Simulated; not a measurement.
**Geometry relaxation, with input and output: SnH5Cl (part 2 of 2)**

Continued. System: SnH5Cl. Method: RKS B3LYP-D4/def2-SVP. The input holds or restrains some coordinates. It belongs to a series of runs on one base structure; here: pulled along the bonds that form and break, towards end B.

## Trajectory as extended XYZ (Å, eV, eV/Å), 9 frames, from step=1 to step=9
```
7
Properties=species:S:1:pos:R:3:forces:R:3 step=1 energy=-18430.91994
Sn    0.0000    0.0000    0.0000   -1.3475   0.0000  -1.3719
H     0.0000    0.0000    2.0900   -1.0837   0.0000  -0.1573
H     1.6408    0.0000   -0.5794    0.3262   0.0000   0.7429
H    -0.8195    1.4198   -0.5794    0.8673   0.0346   0.0745
H    -0.8195   -1.4198   -0.5794    0.8673  -0.0346   0.0745
Cl   -2.5717    0.0000    0.8545   -0.2773   0.0000   1.8087
H    -1.0358    0.0000    2.0916    0.6476   0.0000  -1.1713
7
Properties=species:S:1:pos:R:3:forces:R:3 step=2 energy=-18431.35672
Sn   -0.0947    0.0000   -0.1662   -0.9183   0.0000  -0.6875
H    -0.0594    0.0000    2.2757   -0.4527   0.0000   0.2018
H     1.6415    0.0000   -0.5702   -0.2677   0.0000   1.0407
H    -0.8132    1.4273   -0.5828    0.3383   0.9949  -0.6082
H    -0.8132   -1.4273   -0.5828    0.3383  -0.9949  -0.6082
Cl   -2.5886    0.0000    0.7636   -0.0740   0.0000   0.6471
H    -0.8781    0.0000    2.1606    1.0361   0.0000   0.0143
7
Properties=species:S:1:pos:R:3:forces:R:3 step=3 energy=-18431.58754
Sn   -0.2199    0.0000   -0.3146    0.5613   0.0000  -0.0948
H    -0.0616    0.0000    2.4372    3.1122   0.0000   0.8323
H     1.6167    0.0000   -0.5299   -0.9098   0.0000   0.8850
H    -0.8137    1.4742   -0.6158    0.1152   1.4988  -0.9593
H    -0.8137   -1.4742   -0.6158    0.1152  -1.4988  -0.9593
Cl   -2.5702    0.0000    0.6386   -0.2620   0.0000   0.7878
H    -0.7433    0.0000    2.2983   -2.7320   0.0000  -0.4918
7
Properties=species:S:1:pos:R:3:forces:R:3 step=4 energy=-18432.29276
Sn   -0.3184    0.0000   -0.3720   -0.1865   0.0000  -0.3465
H    -0.0056    0.0000    2.5397    3.3437   0.0000   0.8650
H     1.4745    0.0000   -0.3968   -0.5215   0.0000   0.7866
H    -0.7669    1.5956   -0.7562    0.3141   0.1397  -0.7519
H    -0.7669   -1.5956   -0.7562    0.3141  -0.1397  -0.7519
Cl   -2.5453    0.0000    0.6512   -0.1597   0.0000   0.8075
H    -0.6770    0.0000    2.3883   -3.1042   0.0000  -0.6088
7
Properties=species:S:1:pos:R:3:forces:R:3 step=5 energy=-18432.82597
Sn   -0.3999    0.0000   -0.3782   -0.0472   0.0000  -0.4732
H     0.0542    0.0000    2.5423    2.5741   0.0000   0.4974
H     1.3771    0.0000   -0.2280   -0.5639   0.0000   0.7311
H    -0.7200    1.6115   -0.9090    0.1405  -0.2715  -0.5296
H    -0.7200   -1.6115   -0.9090    0.1405   0.2715  -0.5296
Cl   -2.5558    0.0000    0.7392    0.1236   0.0000   0.5443
H    -0.6413    0.0000    2.4405   -2.3675   0.0000  -0.2404
7
Properties=species:S:1:pos:R:3:forces:R:3 step=6 energy=-18433.23047
Sn   -0.4405    0.0000   -0.3991    0.0451   0.0000  -0.3998
H     0.1050    0.0000    2.5033    1.4781   0.0000   0.1624
H     1.2975    0.0000   -0.0537   -0.6100   0.0000   0.5564
H    -0.7080    1.5805   -1.0427    0.0765  -0.3176  -0.3905
H    -0.7080   -1.5805   -1.0427    0.0765   0.3176  -0.3905
Cl   -2.5306    0.0000    0.8108    0.1968   0.0000   0.3412
H    -0.6211    0.0000    2.5219   -1.2631   0.0000   0.1209
7
Properties=species:S:1:pos:R:3:forces:R:3 step=7 energy=-18433.50697
Sn   -0.4669    0.0000   -0.4200   -0.0256   0.0000  -0.2149
H     0.1374    0.0000    2.4671    1.2241   0.0000   0.0676
H     1.2019    0.0000    0.1107   -0.4925   0.0000   0.3758
H    -0.6969    1.5306   -1.1606    0.0276  -0.1746  -0.3050
H    -0.6969   -1.5306   -1.1606    0.0276   0.1746  -0.3050
Cl   -2.5002    0.0000    0.8740    0.2403   0.0000   0.1212
H    -0.5841    0.0000    2.5872   -1.0014   0.0000   0.2602
7
Properties=species:S:1:pos:R:3:forces:R:3 step=8 energy=-18433.66649
Sn   -0.4843    0.0000   -0.4236   -0.1908   0.0000  -0.2818
H     0.1731    0.0000    2.4573    1.6086   0.0000  -0.0364
H     1.0961    0.0000    0.2744   -0.2817   0.0000   0.2160
H    -0.6906    1.4780   -1.2685    0.0308  -0.0979  -0.1525
H    -0.6906   -1.4780   -1.2685    0.0308   0.0979  -0.1525
Cl   -2.4764    0.0000    0.9211    0.2153   0.0000  -0.0178
H    -0.5329    0.0000    2.6056   -1.4129   0.0000   0.4251
7
Properties=species:S:1:pos:R:3:forces:R:3 step=9 energy=-18433.73588
Sn   -0.5183    0.0000   -0.4396   -0.1672   0.0000  -0.2015
H     0.2075    0.0000    2.4233    1.6701   0.0000  -0.1433
H     0.9637    0.0000    0.4240   -0.1092   0.0000   0.0259
H    -0.6606    1.4393   -1.3591   -0.0345  -0.0210  -0.0383
H    -0.6606   -1.4393   -1.3591   -0.0345   0.0210  -0.0383
Cl   -2.4564    0.0000    0.9789    0.1698   0.0000  -0.2250
H    -0.4810    0.0000    2.6294   -1.4945   0.0000   0.6206
```

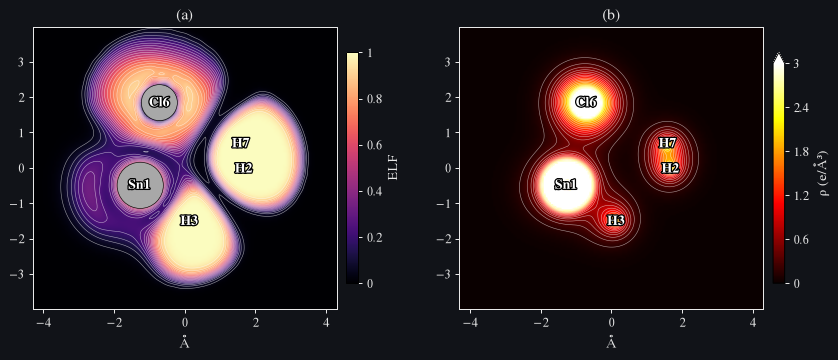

Fig. 1: (a) ELF; (b) electron density on the plane of atoms H3, Sn1 and Cl6. Grey discs, where drawn, cover atomic cores. Atoms in the plane: Sn, H and Cl. Sn–Cl (2.40 Å): ρ is about 0.49 e/Å³ halfway; the ELF peaks at about 0.80 in the valence shell of Cl, 0.8 Å from its nucleus, and drops to about 0.15 between the two atoms. H–H (0.72 Å): ρ is about 1.8 e/Å³ halfway; the ELF peaks at about 1 between the atoms; a covalent bond by its length. Sn–H (1.72 Å): ρ at the midpoint is about 1.1 e/Å³, with its minimum of 0.74 e/Å³ about 1.1 Å from Sn; the ELF climbs to about 1 towards the hydrogen, as it does in any bond to H.

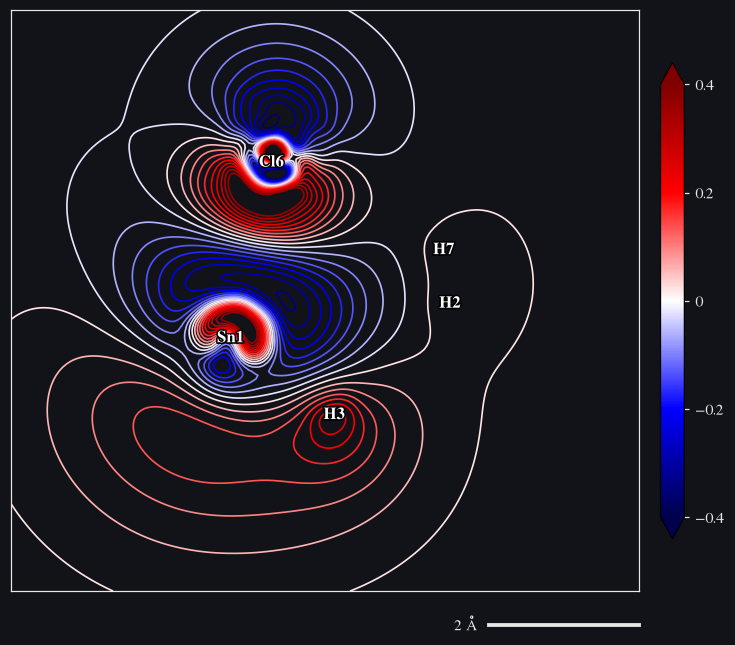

Fig. 2: The LUMO on the plane of atoms H3, Sn1 and Cl6 (values in Å⁻³ᐟ²; the overall sign is arbitrary). By Hirshfeld shares it lies mainly on Sn1 (55 %) and Cl6 (25 %). Its energy is −1.27 eV.

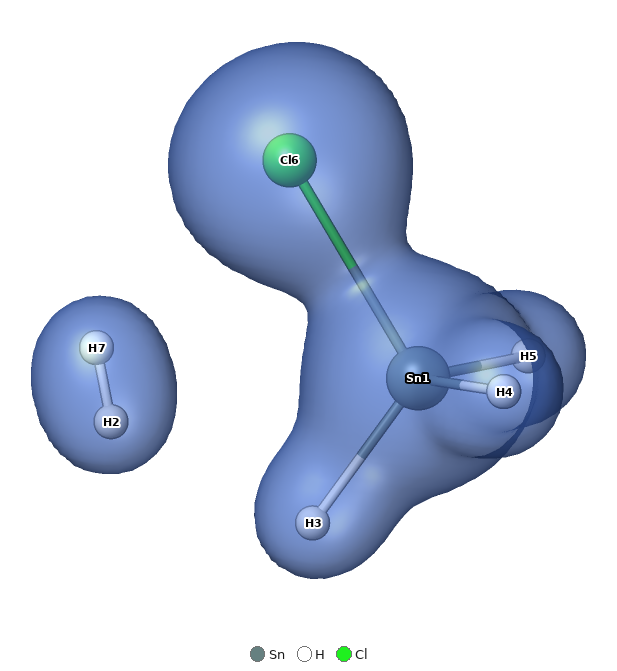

Fig. 3: Isosurface of the electron density at 0.3 e/Å³ (blue), seen face on. At this value the surface falls into two separate pieces. It is pinched off along the Sn···H (2.95 Å) contacts. On the grid the lowest density along these lines, outside the cores, is 0.07 e/Å³ (Sn···H, 2.95 Å), 0.48 e/Å³ (Sn–Cl, 2.40 Å), 1.8 e/Å³ (H–H, 0.72 Å) and 0.73 e/Å³ (Sn–H, 1.71 Å).

This output came from the following input.

## Input
```yaml
crystal:
  periodic: [false, false, false]
  atoms:
    - { symbol: Sn, position_ang: [0.0, 0.0, 0.0] }
    - { symbol: H, position_ang: [0.0, 0.0, 2.09] }
    - { symbol: H, position_ang: [1.6408, 0.0, -0.5794] }
    - { symbol: H, position_ang: [-0.8195, 1.4198, -0.5794] }
    - { symbol: H, position_ang: [-0.8195, -1.4198, -0.5794] }
    - { symbol: Cl, position_ang: [-2.5717, 0.0, 0.8545] }
    - { symbol: H, position_ang: [-1.0358, 0.0, 2.0916] }
basis:
  gaussian: { orbitals: def2-SVP }
hamiltonian:
  xc: b3lyp
  dispersion: d4
relax:
  f_tol: 0.15
  max_steps: 25
  restrain:
    - { distance: [0, 5], at: 2.41, k: 30.0 }
    - { distance: [6, 1], at: 0.66, k: 30.0 }
    - { distance: [0, 1], at: 2.94, k: 30.0 }
    - { distance: [6, 5], at: 2.57, k: 30.0 }
output:
  orbitals: {}
```

Command:
```bash
dft run input.yaml --threads 1 --pin off --max-ram 2048MiB --backend cpu --events-out ev --progress --plain --runs-dir out
```

## Summary

```tsv
quantity	value
outcome	converged under the restraints of the input
total energy	−18433.7361 eV
mean-field energy	−18433.5413 eV
largest force (length of the vector) at the end, held atoms and coordinates included	1.676 eV/Å
hardware	1 thread of Arm Neoverse V2, 24 GiB of memory available, shared host
wall time	23 s
peak memory	0.14 GiB
```
